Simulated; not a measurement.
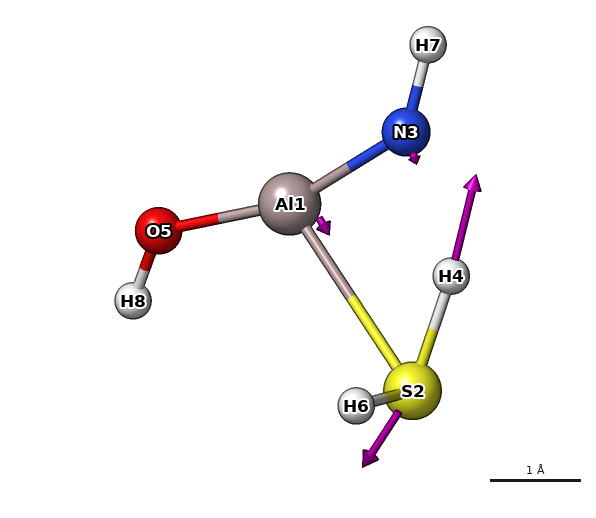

Arrows show the forces on the atoms, 0.5 Å of arrow for 1 eV/Å; forces under a tenth of the largest aren't drawn. Level of theory: PBE0-D4/def2-SVP.

**On which atom is the force largest, and how large is it?**

On H4: 2.01 eV/Å.

**Which bond do the forces act along most?**

S2–H4, now 1.380 Å: the forces push its atoms apart, so a first step downhill lengthens it.

List the force components in the frame of the picture (x right, y up, z towards the viewer), in eV/Å.

```tsv
atom	Fx	Fy	Fz
Al1	0.24	−0.39	0.12
S2	−0.82	−1.26	−0.50
N3	0.09	−0.28	0.05
H4	0.47	1.93	0.31
O5	0.01	0.00	0.01
H6	0.00	0.00	0.00
H7	0.00	0.00	0.00
H8	0.01	0.00	0.00
```

Time and hardware: the PBE0-D4/def2-SVP run behind this (8 atoms in its input) needed 80 s (wall time) on 4 threads of Intel Xeon at 2.5 GHz. The host was shared, so the time is rough. The program was a development build.
